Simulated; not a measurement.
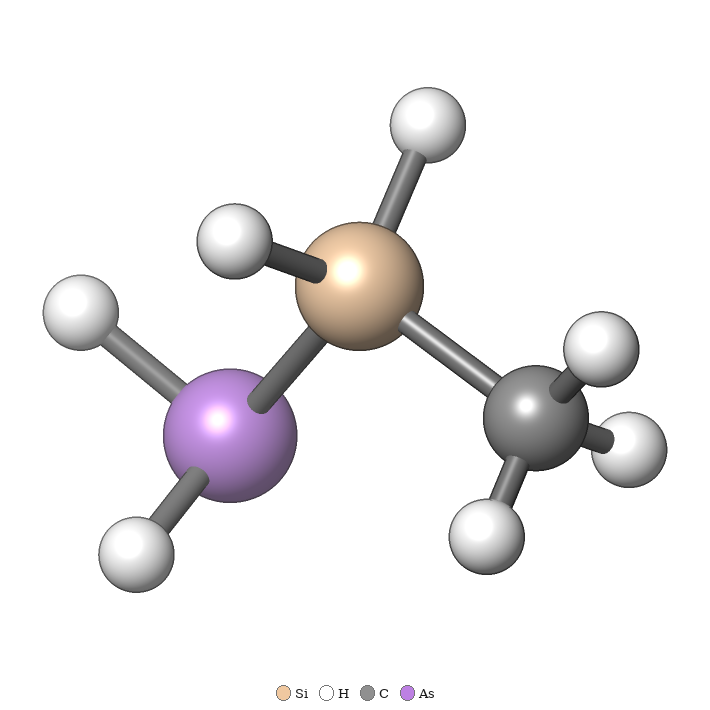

Ball-and-stick drawing of a structure.

Computed geometry: PBE0-D4/def2-TZVP optimisation.

**What is the molecular formula?**

CH₇AsSi, 10 atoms: 1 carbon, 7 hydrogen, 1 arsenic and 1 silicon.

**What is the point group of this geometry?**

C1.

The parts below concern this one geometry. Atoms keep their numbers from picture to picture.

## Shape

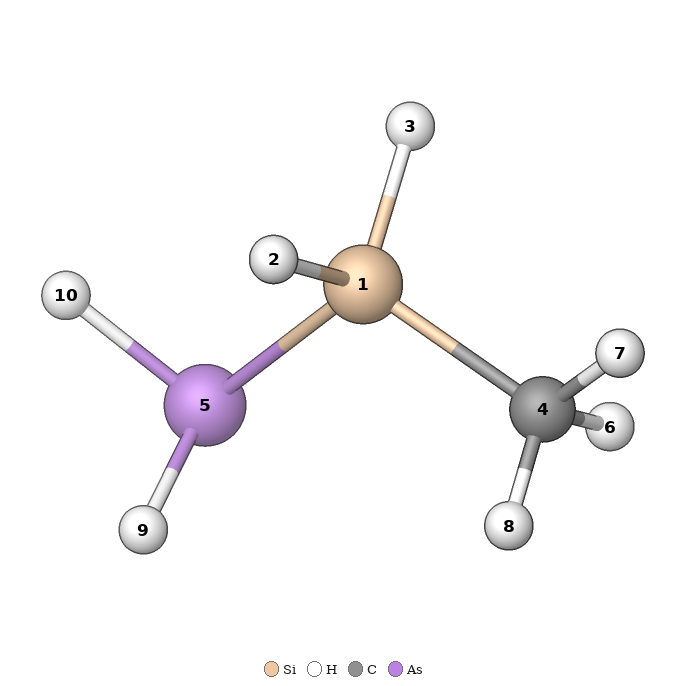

Atoms carry their numbers in the input.

Estimate the angles H2–Si1–C4, H2–Si1–As5, H3–Si1–C4, H3–Si1–As5, C4–Si1–As5, Si1–C4–H6, Si1–C4–H7, Si1–C4–H8, Si1–As5–H9, Si1–As5–H10.

```tsv
angle	degrees
H2–Si1–C4	110.4
H2–Si1–As5	111.9
H3–Si1–C4	110.4
H3–Si1–As5	106.8
C4–Si1–As5	109.3
Si1–C4–H6	110.8
Si1–C4–H7	110.6
Si1–C4–H8	110.8
Si1–As5–H9	92.3
Si1–As5–H10	92.5
```

## Electronic properties

Method: RKS PBE0-D4/def2-TZVP.

Predict the main results.

- dipole moment: 0.96 D
- harmonic zero-point energy: 182.4 kJ/mol
- dispersion correction: −16.6 kJ/mol

## Thermal motion

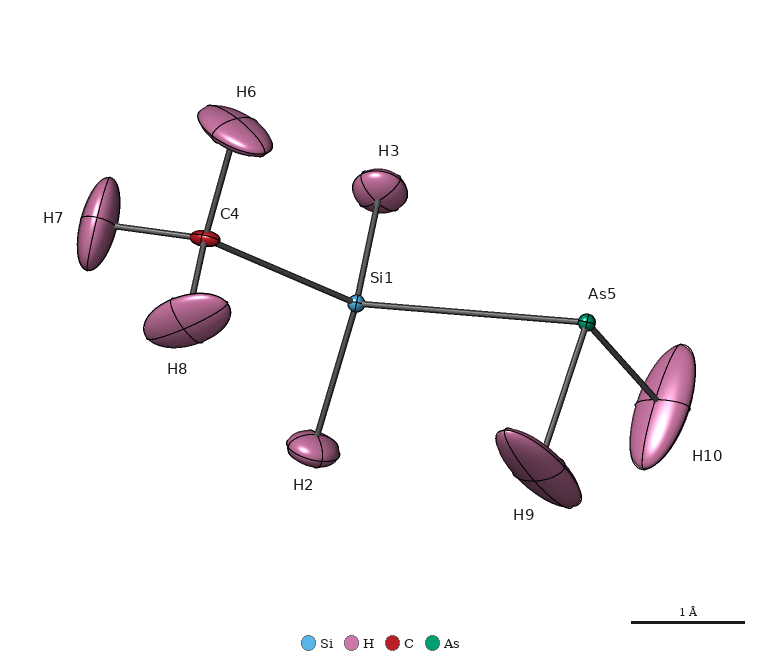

Displacement ellipsoids at the 50 % level, from the internal vibrations of the free molecule (harmonic, no overall translation or rotation; no half-axis is drawn under 0.075 Å). Vibrations computed with RKS PBE0-D4/def2-TZVP. Temperature: 200 K.

List U_eq and the three principal root-mean-square amplitudes for each kind of atom.

```
atom  U_eq (Å²)   rms amplitudes (Å)
 Si1     0.0013  0.028, 0.033, 0.045
  H2     0.0199  0.091, 0.154, 0.166
  H3     0.0200  0.091, 0.156, 0.165
  C4     0.0039  0.034, 0.039, 0.095
 As5    0.00025  0.006, 0.011, 0.025
  H6     0.0389  0.080, 0.164, 0.289
  H7     0.0391  0.105, 0.168, 0.279
  H8     0.0395  0.081, 0.164, 0.292
  H9     0.0679  0.087, 0.178, 0.406
 H10     0.0687  0.087, 0.181, 0.407
```

## Charges

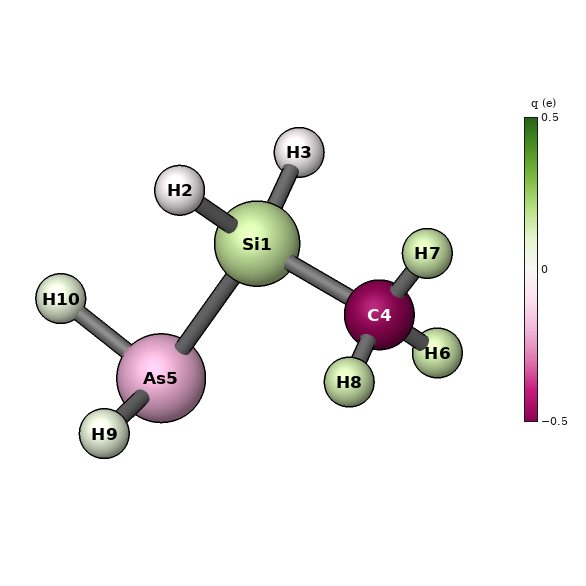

Atoms are coloured by their Mulliken charges. Method: RKS PBE0-D4/def2-TZVP.

**Which atom carries the highest charge (most positive or least negative)?**

Si1 (0.16 e).

**And the lowest?**

C4 (−0.49 e).

List the Mulliken charges.

| atom | value (e) |
| --- | --- |
| Si1 | 0.16 |
| H2 | −0.02 |
| H3 | −0.02 |
| C4 | −0.49 |
| As5 | −0.21 |
| H6 | 0.15 |
| H7 | 0.14 |
| H8 | 0.14 |
| H9 | 0.07 |
| H10 | 0.07 |

Mulliken values depend strongly on the basis set and can even reverse the polarity of a bond.

Wall times with 10 atoms in the input: PBE0-D4/def2-TZVP relaxation, 9 s; PBE0-D4/def2-TZVP vibrational analysis, 49 s. They ran on 8 threads of Arm Neoverse V2. Launch command: `dft run in.yaml --threads 8 --pin off --events-out ev --progress --plain --max-ram 19148MiB`. Each time covers all that its run computed. The hosts were shared, and the program was a development build.
